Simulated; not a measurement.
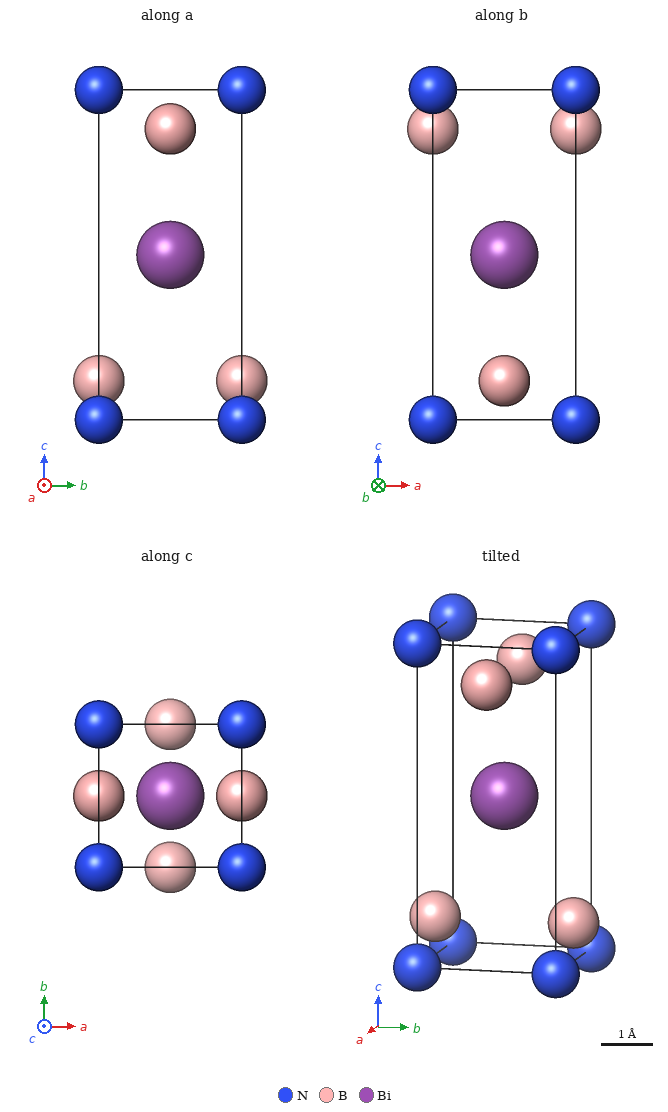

Shown here is a spheres-only view of the crystal, taken along the a axis, along the b axis, along the c axis and slightly off an axis. Lines trace the edges of the conventional unit cell.

Lattice parameters: a = 2.828 Å, b = 2.828 Å, c = 6.526 Å, α = 90.00°, β = 90.00°, γ = 90.00°. Put a along x and b in the xy plane.

**Convert the drawing into a POSCAR file, with free fractional coordinates to two decimals.**

```
N B Bi
1.0
     2.828    0.000    0.000
     0.000    2.828    0.000
     0.000    0.000    6.526
N B Bi
1 2 1
Direct
  0.00 0.00 0.00
  0.00 0.50 0.88
  0.50 0.00 0.12
  0.50 0.50 0.50
```

Starting structure: a structure type filled with these elements by a generator (whether the compound takes this form wasn't checked). Earlier steps of the study may have refined or changed the cell and positions. The program was used for an electronic-structure calculation on it.
